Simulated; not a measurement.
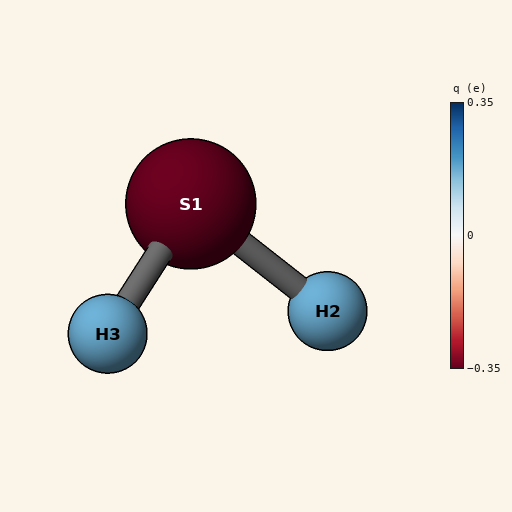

Atoms are coloured by their Mulliken charges. The geometry was computed by an optimisation with PBE0-D4/def2-TZVP. Level of theory: RKS PBE0-D4/def2-TZVP.

List the Mulliken charges.

```json
{"atom": "S1", "value (e)": "−0.35"}
{"atom": "H2", "value (e)": "0.17"}
{"atom": "H3", "value (e)": "0.17"}
```

Mulliken values depend strongly on the basis set and can even reverse the polarity of a bond.

Cost: the PBE0-D4/def2-TZVP vibrational analysis behind this (3 atoms in its input) took 1.4 s of wall time on 4 threads of Arm Neoverse V1. The host was shared with other jobs. The program was a development build.
